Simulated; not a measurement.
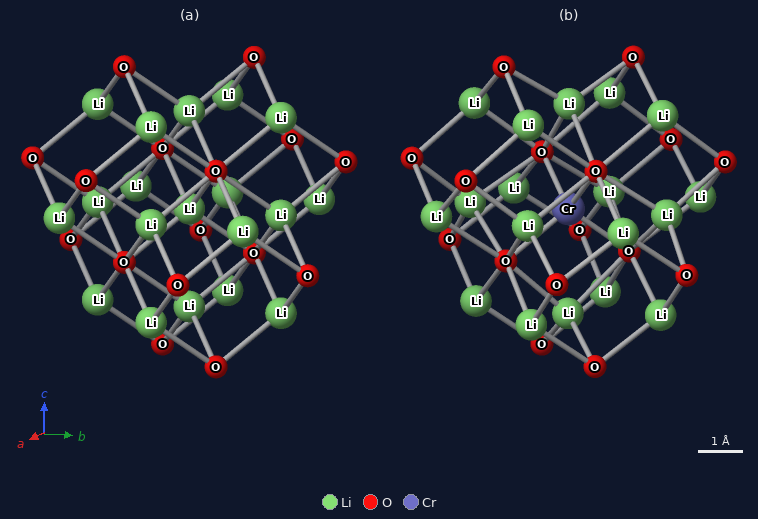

Left: perfect Li2O. Right: the same region with one point defect, after relaxing the atoms in a supercell of 96 sites. Style: ball-and-stick. Shown: the atoms within 3.8 Å of one point, slightly off an axis.

Computed with an electronic-structure code, DFT, PBEsol, PAW, plane waves. Set-up: plane-wave cutoff 420 eV; k-point mesh 1 × 1 × 1; mesh shifted by (0.25, 0.25, 0.25); collinear spin. Fermi-Dirac smearing of 0.01 eV. A uniform background neutralises the charged cell. The axes drawn are those of the host's conventional cell.

Q: What kind of defect was made?

A: A lithium atom is replaced by chromium.

The charge state of the cell is +2.

Q: What does the relaxation do around it?

A: In the host the Li atom has 4 O at 1.98 Å, 6 Li at 2.29 Å; the Cr atom ends with 4 O at 1.86 to 1.91 Å. Of the host's atoms, a lithium atom moves furthest from its site, by 0.17 Å. The cell's net moment is 3.00 μB.

Limits of the set-up: the cell is charged, on a uniform background, and energies carry no finite-size correction.

Cost: the PBEsol relaxation behind this (96 atoms in its input) took 5.8 s (wall time) on one NVIDIA GB200 GPU, with 8 threads of Arm Neoverse V2. The machine was shared, so the time is rough. The program was a development build.
